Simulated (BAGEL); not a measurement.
**A workflow on SiPH3Cl (SMILES P[SiH]Cl)**

Wanted: a single-point energy (UHF/cc-pVDZ), then a single-point energy (UHF/aug-cc-pVDZ), then a single-point energy (UHF/cc-pVTZ), then the energy (UHF/aug-cc-pVTZ) of SiPH3Cl. 

The results are computed with BAGEL 1.2.2.

1 further run of the same task is left out (set aside as unsound or not needed).

## (1) The system as given

SiPH3Cl has 6 atoms, charge 0, and is taken as a doublet. As SMILES, `P[SiH]Cl`. The coordinates come from a GFN2-xTB relaxation. This is one conformer, not always the lowest.

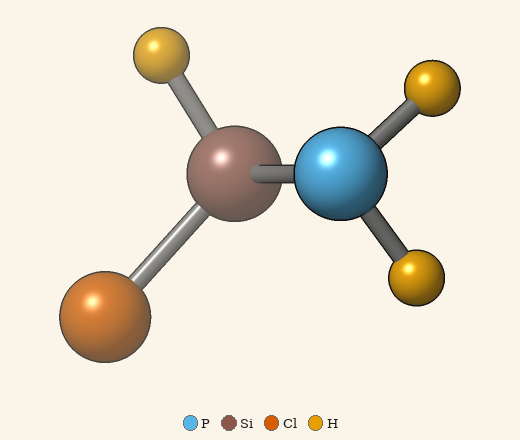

Viewed from a chosen angle; phosphorus blue, silicon brown, chlorine orange, hydrogen amber.

## (2) The energy at UHF/cc-pVDZ (density fitting with tzvpp-jkfit, property dipole) (run 1)

File hf.json:

```json
{ "bagel" : [

{
  "title" : "molecule",
  "basis" : "cc-pvdz.json",
  "df_basis" : "tzvpp-jkfit",
  "angstrom" : "true",
  "geometry" : [
    { "atom" : "P", "xyz" : [   -0.416120,    0.339600,   -1.149360 ] },
    { "atom" : "Si", "xyz" : [    0.362920,   -0.132060,    0.895920 ] },
    { "atom" : "Cl", "xyz" : [    1.453060,   -1.845610,    0.820500 ] },
    { "atom" : "H", "xyz" : [   -1.414820,   -0.622100,   -1.156700 ] },
    { "atom" : "H", "xyz" : [   -1.279720,    1.333820,   -0.722090 ] },
    { "atom" : "H", "xyz" : [    1.294660,    0.926350,    1.311730 ] }
  ]
},
{ "title" : "uhf", "nopen" : 1 },
{ "title" : "print", "file" : "orbitals.molden", "orbitals" : "true" }

]}
```

The basis set cc-pVDZ is read from a file made from the Basis Set Exchange's data (not shown).

On the command line:

```sh
$ BAGEL_NUM_THREADS=1 BAGEL hf.json > hf.out
```

Standard output:

```text
* using 1 threads per process

  ===============================================================
  ===============================================================

  *** Geometry ***

  { "atom" : "P", "xyz" : [     -0.786353,      0.641751,     -2.171976 ] },
  { "atom" : "Si", "xyz" : [      0.685819,     -0.249557,      1.693043 ] },
  { "atom" : "Cl", "xyz" : [      2.745885,     -3.487697,      1.550520 ] },
  { "atom" : "H", "xyz" : [     -2.673622,     -1.175599,     -2.185846 ] },
  { "atom" : "H", "xyz" : [     -2.418320,      2.520555,     -1.364552 ] },
  { "atom" : "H", "xyz" : [      2.446553,      1.750548,      2.478810 ] },

  Number of auxiliary basis functions:      438

  Since a DF basis is specified, we compute 2- and 3-index integrals:
    o Being stored without compression. Storage requirement is 0.017 GB

  Number of basis functions:       69
  Number of electrons      :       49

    * METHOD: MOLECULE                             0.17

  *** Open-shell HF ***

  === Nuclear Repulsion ===
   183.0101252530

      * DIIS with orbital gradients will be used.

  === UHF iteration (cc-pvdz.json) ===
      0      -1090.84644954          0.01684783           0.10
      1      -1090.91840654          0.00669818           0.10
      2      -1090.93001720          0.00252577           0.10
[... 16 lines of this table left out ...]
     19      -1090.93344021          0.00000001           0.09
    * SCF iteration converged.

    * S^2 (UHF) is 0.7592

    * Permanent dipole moment:
           (    0.587610,    -0.458582,    -0.141773) a.u.

    * METHOD: UHF                                  1.99

    * METHOD: PRINT                                0.01

  ===============================================================
```

Wall time 2.3 s (1 thread of Arm Neoverse V1, shared host).

## (3) The energy at UHF/aug-cc-pVDZ (density fitting with tzvpp-jkfit, property dipole) (run 2)

hf.json: that of step 2 with these lines changed.

```diff
@@ -4,3 +4,3 @@
   "title" : "molecule",
-  "basis" : "cc-pvdz.json",
+  "basis" : "aug-cc-pvdz.json",
   "df_basis" : "tzvpp-jkfit",
@@ -16,4 +16,12 @@
 },
-{ "title" : "uhf", "nopen" : 1 },
-{ "title" : "print", "file" : "orbitals.molden", "orbitals" : "true" }
+{
+  "title" : "uhf",
+  "charge" : 0,
+  "nopen" : 1
+},
+{
+  "title" : "print",
+  "file" : "orbitals.molden",
+  "orbitals" : "true"
+}
```

The basis set aug-cc-pVDZ is read from a file made from the Basis Set Exchange's data (not shown).

On the command line:

```sh
$ BAGEL_NUM_THREADS=1 BAGEL hf.json > hf.out
```

Standard output:

```text
* using 1 threads per process

  ===============================================================
  ===============================================================

  *** Geometry ***

  { "atom" : "P", "xyz" : [     -0.786353,      0.641751,     -2.171976 ] },
  { "atom" : "Si", "xyz" : [      0.685819,     -0.249557,      1.693043 ] },
  { "atom" : "Cl", "xyz" : [      2.745885,     -3.487697,      1.550520 ] },
  { "atom" : "H", "xyz" : [     -2.673622,     -1.175599,     -2.185846 ] },
  { "atom" : "H", "xyz" : [     -2.418320,      2.520555,     -1.364552 ] },
  { "atom" : "H", "xyz" : [      2.446553,      1.750548,      2.478810 ] },

  Number of auxiliary basis functions:      438

  Since a DF basis is specified, we compute 2- and 3-index integrals:
    o Being stored without compression. Storage requirement is 0.041 GB

  Number of basis functions:      108
  Number of electrons      :       49

    * METHOD: MOLECULE                             0.22

  *** Open-shell HF ***

  === Nuclear Repulsion ===
   183.0101252530

      * DIIS with orbital gradients will be used.

  === UHF iteration (aug-cc-pvdz.json) ===
      0      -1090.81285595          0.01939443           0.16
      1      -1090.91468344          0.00941603           0.16
      2      -1090.93486550          0.00404743           0.15
[... 14 lines of this table left out ...]
     17      -1090.94032598          0.00000001           0.16
    * SCF iteration converged.

    * S^2 (UHF) is 0.7603

    * Permanent dipole moment:
           (    0.520041,    -0.432599,    -0.108376) a.u.

    * METHOD: UHF                                  3.01

    * METHOD: PRINT                                0.03

  ===============================================================
```

Wall time 3.6 s (1 thread of Arm Neoverse V1, shared host); peak memory 0.14 GiB.

Run 3 isn't shown in full; the table further down has it.

## (4) A single-point energy at UHF/aug-cc-pVTZ (density fitting with tzvpp-jkfit, property dipole) (run 4)

File job.json:

```json
{ "bagel": [

{
  "title": "molecule",
  "basis": "aug-cc-pvtz.json",
  "df_basis": "tzvpp-jkfit",
  "angstrom": "true",
  "geometry": [
    { "atom": "P", "xyz": [   -0.416120,    0.339600,   -1.149360 ] },
    { "atom": "Si", "xyz": [    0.362920,   -0.132060,    0.895920 ] },
    { "atom": "Cl", "xyz": [    1.453060,   -1.845610,    0.820500 ] },
    { "atom": "H", "xyz": [   -1.414820,   -0.622100,   -1.156700 ] },
    { "atom": "H", "xyz": [   -1.279720,    1.333820,   -0.722090 ] },
    { "atom": "H", "xyz": [    1.294660,    0.926350,    1.311730 ] }
  ]
},
{
  "title": "uhf",
  "nopen": 1
},
{
  "title": "print",
  "file": "orbitals.molden",
  "orbitals": "true"
}

]}
```

The basis set aug-cc-pVTZ is read from a file made from the Basis Set Exchange's data (not shown).

On the command line:

```sh
$ BAGEL_NUM_THREADS=1 BAGEL job.json > job.out
```

Standard output:

```text
* using 1 threads per process

  ===============================================================
  ===============================================================

  *** Geometry ***

  { "atom" : "P", "xyz" : [     -0.786353,      0.641751,     -2.171976 ] },
  { "atom" : "Si", "xyz" : [      0.685819,     -0.249557,      1.693043 ] },
  { "atom" : "Cl", "xyz" : [      2.745885,     -3.487697,      1.550520 ] },
  { "atom" : "H", "xyz" : [     -2.673622,     -1.175599,     -2.185846 ] },
  { "atom" : "H", "xyz" : [     -2.418320,      2.520555,     -1.364552 ] },
  { "atom" : "H", "xyz" : [      2.446553,      1.750548,      2.478810 ] },

  Number of auxiliary basis functions:      438

  Since a DF basis is specified, we compute 2- and 3-index integrals:
    o Being stored without compression. Storage requirement is 0.168 GB

  Number of basis functions:      219
  Number of electrons      :       49

    * METHOD: MOLECULE                             0.48

  *** Open-shell HF ***

  === Nuclear Repulsion ===
   183.0101252530

      * DIIS with orbital gradients will be used.

  === UHF iteration (aug-cc-pvtz.json) ===
      0      -1090.84812395          0.01912861           0.41
      1      -1090.96644223          0.00632501           0.47
      2      -1090.98102414          0.00203043           0.46
[... 15 lines of this table left out ...]
     18      -1090.98460723          0.00000001           0.47
    * SCF iteration converged.

    * S^2 (UHF) is 0.7623

    * Permanent dipole moment:
           (    0.492860,    -0.408844,    -0.101149) a.u.

    * METHOD: UHF                                  9.14

    * METHOD: PRINT                                0.12

  ===============================================================
```

Wall time 9.9 s (1 thread of Arm Neoverse V1, shared host); peak memory 0.31 GiB.

## (5) All runs side by side

| run | level | energy (Eh) | dipole moment (D) | ⟨S²⟩ | wall time |
| --- | --- | --- | --- | --- | --- |
| 1 | UHF/cc-pVDZ (density fitting with tzvpp-jkfit, property dipole) | -1090.933440 | 1.93 | 0.759 | 2.3 s |
| 2 | UHF/aug-cc-pVDZ (density fitting with tzvpp-jkfit, property dipole) | -1090.940326 | 1.74 | 0.760 | 3.6 s |
| 3 | UHF/cc-pVTZ (density fitting with tzvpp-jkfit, property dipole) | -1090.983199 | 1.67 | 0.762 | 5.1 s |
| 4 | UHF/aug-cc-pVTZ (density fitting with tzvpp-jkfit, property dipole) | -1090.984607 | 1.65 | 0.762 | 9.9 s |

Convergence of the total energy of doublet SiPH3Cl with the basis set, against the last point:

| basis set | from the last (mEh) | wall time |
| --- | --- | --- |
| cc-pVDZ | +51.167 | 2.3 s |
| aug-cc-pVDZ | +44.281 | 3.6 s |
| cc-pVTZ | +1.408 | 5.1 s |
| aug-cc-pVTZ | +0.000 | 9.9 s |

Convergence of the dipole moment of doublet SiPH3Cl with the basis set, against the last point:

| basis set | from the last (D) | wall time |
| --- | --- | --- |
| cc-pVDZ | +0.2807 | 2.3 s |
| aug-cc-pVDZ | +0.0935 | 3.6 s |
| cc-pVTZ | +0.0213 | 5.1 s |
| aug-cc-pVTZ | +0.0000 | 9.9 s |

## (6) Outcome

```
                             quantity           value
 run 4, UHF/aug-cc-pVTZ: total energy  -1090.98461 Eh
run 4, UHF/aug-cc-pVTZ: dipole moment          1.65 D
         run 4, UHF/aug-cc-pVTZ: ⟨S²⟩           0.762
```

What this shows: For the total energy of doublet SiPH3Cl to stay within 10 mEh of the last point, cc-pVTZ is the first point of the series from which all later ones do (5.1 s against 9.9 s). For the total energy of doublet SiPH3Cl to stay within 2 mEh of the last point, cc-pVTZ is the first point of the series from which all later ones do (5.1 s against 9.9 s). For the dipole moment of doublet SiPH3Cl to stay within 0.05 D of the last point, cc-pVTZ is the first point of the series from which all later ones do (5.1 s against 9.9 s). The dipole moment (its size) runs from 1.65 D (UHF/aug-cc-pVTZ) to 1.93 D (UHF/cc-pVDZ). All runs together took 21 s, the longest 9.9 s.
